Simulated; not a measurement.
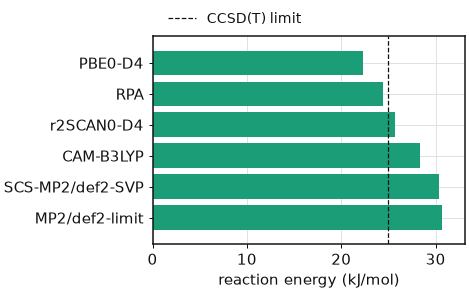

Electronic reaction energy of CH₇BOSi (BCO[SiH3]) + SiH₃F (F[SiH3]) → BSiH₄F (B[SiH2]F) + CH₆OSi (CO[SiH3]) (SMILES in brackets) at several levels (functionals in def2-TZVPP unless a basis is named), isolated molecules at PBE0-D4 triple-zeta geometries, minima by their frequencies, no zero-point or thermal terms. The line is frozen-core CCSD(T) at the basis limit (MP2 extrapolated from triple and quadruple zeta, plus CCSD(T) less MP2 in a smaller set). RPA holds a correlation term that converges slowly with the basis, so part of the distance to the limit is basis error. No dispersion term is added to CAM-B3LYP. The distance of SCS-MP2/def2-SVP to the limit includes basis error.

Q: What range do the values span, the line included?

A: From 22.3 kJ/mol (PBE0-D4) to 30.7 kJ/mol (MP2/def2-limit).

Q: Give the values.

A:
| level | kJ/mol | less CCSD(T) limit |
| --- | --- | --- |
| PBE0-D4 | 22.3 | −2.7 |
| RPA | 24.4 | −0.6 |
| r2SCAN0-D4 | 25.7 | 0.7 |
| CAM-B3LYP | 28.3 | 3.3 |
| SCS-MP2/def2-SVP | 30.3 | 5.4 |
| MP2/def2-limit | 30.7 | 5.7 |
| CCSD(T) limit | 25.0 | 0.0 |

Known limits of this run: one conformer of each flexible molecule.
